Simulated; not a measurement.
# Where P sits on Al(111)

P atoms on one face of an Al(111) slab of four planes, one for every four atoms of the outermost plane. The atoms were relaxed with PBE. Deeper planes are drawn paler.

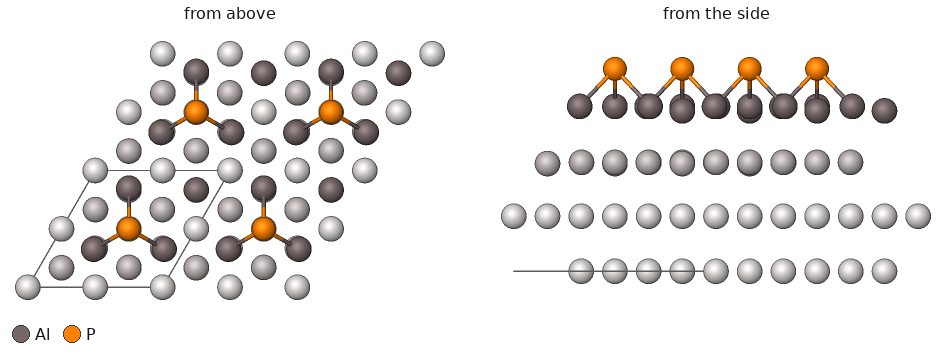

Each P sits in a hollow between three atoms, 1.64 Å above the outermost plane of Al, with P–Al distances of 2.35 Å. No atom of the second plane lies below it, which makes it the fcc hollow. Whether another site would be lower in energy isn't told by this run.

Cost of the run (relaxation of atoms and DOS, PBE, Al16P, 17 atoms, k-mesh 6×6×1, cutoff 420 eV): 44 s of wall time on 2 threads of Arm Neoverse V1, shared host.
